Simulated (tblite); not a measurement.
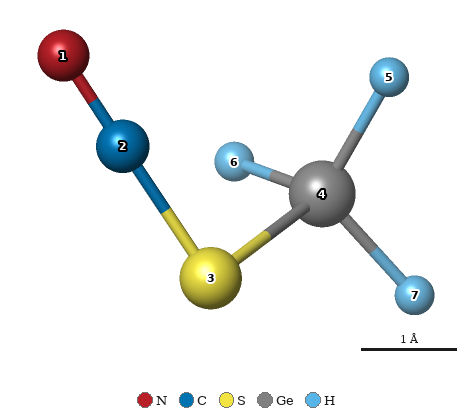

Fig. 1: The input geometry (ball-and-stick view, seen at a tilt; atoms are numbered from 1 in the order of the input). Sticks mark near contacts.

**Polarizability calculation of CH₃GeNS**

CH₃GeNS, SMILES N#C[S][GeH3], computed with GFN1-xTB, R-SCC (tblite 0.8.0).

The geometry comes from this level: GFN2-xTB.

The input (job.py):
```python
import json
import numpy as np
from tblite.interface import Calculator
from tblite.library import ffi
from tblite.interface import symbols_to_numbers

symbols = list(map(str, np.loadtxt("start.xyz", skiprows=2, usecols=0, dtype=str, ndmin=1)))
numbers = np.array(symbols_to_numbers(symbols))
positions = np.loadtxt("start.xyz", skiprows=2, usecols=(1, 2, 3), ndmin=2) / 0.52917721

def dipole(field):
    calc = Calculator("GFN1-xTB", numbers, positions, charge=0, uhf=0)
    calc.set("verbosity", 0)
    calc.set("accuracy", 0.1)
    calc.add("electric-field", ffi.new("double[3]", list(field)))
    return calc.singlepoint()

F = 0.03  # field step, atomic units
wfn = dipole([0.0, 0.0, 0.0])
alpha = np.array([(dipole(F * v).get('dipole') - dipole(-F * v).get('dipole')) / (2 * F) for v in np.eye(3)])
print(f"E = {wfn.get('energy'):.8f} Eh")
print("polarizability tensor (bohr^3)")
for row in alpha:
    print("".join(f"{v:12.4f}" for v in row))
w = np.linalg.eigvalsh((alpha + alpha.T) / 2)
print("principal values", np.round(w, 3), " isotropic %.3f" % w.mean())
out = {k: np.asarray(wfn.get(k)).tolist() for k in ("energy", "gradient", "charges", "dipole", "orbital-energies", "orbital-occupations")}
out.update(symbols=symbols, positions=(positions * 0.529177210903).tolist(), alpha=alpha.tolist())
json.dump(out, open("results.json", "w"))
```

File start.xyz:
```
7

N      2.178300    -0.605700     1.425080
C      1.423510    -0.963040     0.640890
S      0.308210    -1.466040    -0.506220
Ge    -0.797540     0.465260    -0.397260
H      0.117720     1.584250    -0.789000
H     -1.304440     0.668450     0.997410
H     -1.925760     0.316830    -1.370890
```

Command:
```bash
python job.py
```

Output:
```
E = -12.28602060 Eh
polarizability tensor (bohr^3)
     77.9609     -7.1508     19.9927
     -6.8337     60.1909      0.7786
     19.7557      0.6565     64.0976
principal values [48.105 61.2   92.944]  isotropic 67.416
```

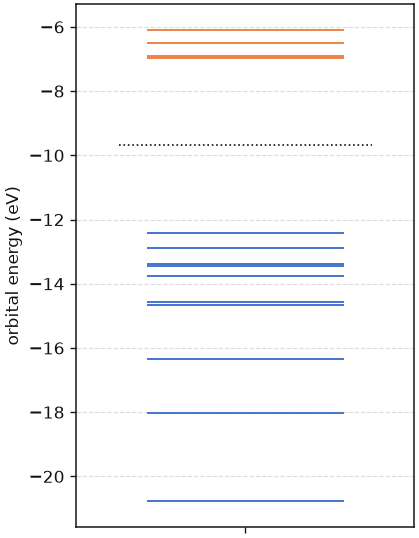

Fig. 2: Orbital energies near the frontier; the dotted line parts filled from empty levels, and levels within 0.02 eV of each other stand side by side. Highest filled −12.41 eV, lowest empty −6.96 eV, 5.45 eV apart.

Results in brief:

| quantity | value |
| --- | --- |
| outcome | converged |
| total energy | −12.286021 hartree |
| basis functions | 32 |
| largest force | 0.524 eV/Å |
| HOMO | −12.41 eV |
| LUMO | −6.96 eV |
| dipole moment | 3.06 D |
| hardware | 1 thread of Intel Xeon @ 2.50GHz (Skylake/Cascade Lake), 189 GiB of memory available, shared host |
| peak memory | 0.068 GiB |

Notes:

Settings chosen away from the usual ones: displacement. These settings are looser than, or depart from, a standard set-up, so the numbers are not reference values for this system.

Cost: the tblite run behind this (7 atoms in its input) took 0.36 s of wall time on one thread of Intel Xeon at 2.5 GHz (Skylake/Cascade Lake). The machine was shared with other jobs, which can slow a run.
